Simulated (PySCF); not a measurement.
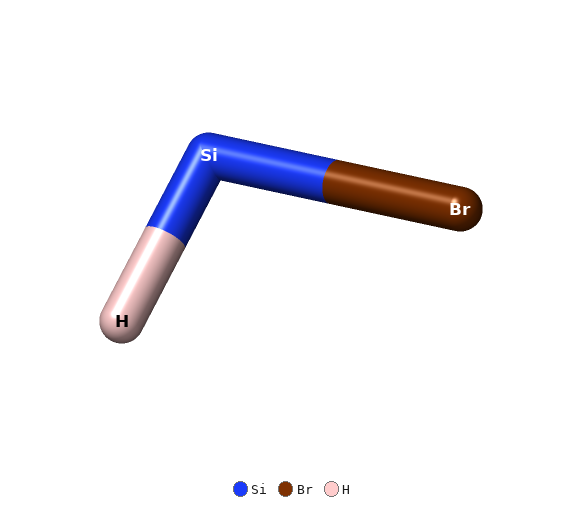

The geometry was computed by an optimisation with GFN2-xTB. No frequency run is at hand to confirm it as a minimum. Level of theory: PBE0/def2-SVPD, gas phase (PySCF 2.14.0). Excitations: vertical, linear response.

Computed properties:

The species is BrHSi (`[SiH]Br`).
- dipole moment: 1.22 D
- HOMO energy (Kohn–Sham orbital): −7.03 eV
- LUMO energy (Kohn–Sham orbital): −3.17 eV
- HOMO–LUMO gap: 3.86 eV
- mean static polarisability: 54.5 bohr³
- lowest vertical singlet excitation: 2.53 eV
- its oscillator strength: 0.010
- brightest of the 8 lowest singlets: 5.37 eV
- its oscillator strength: 0.16

The geometry is semi-empirical. Around Br, Si such bond lengths and angles can be off by a tenth of an ångström or more and by several degrees, and values that hang on the shape move with them.

Run time: the TDDFT PBE0/def2-SVPD run behind this (3 atoms in its input) needed 2.3 s of wall time on one thread (processor not recorded).
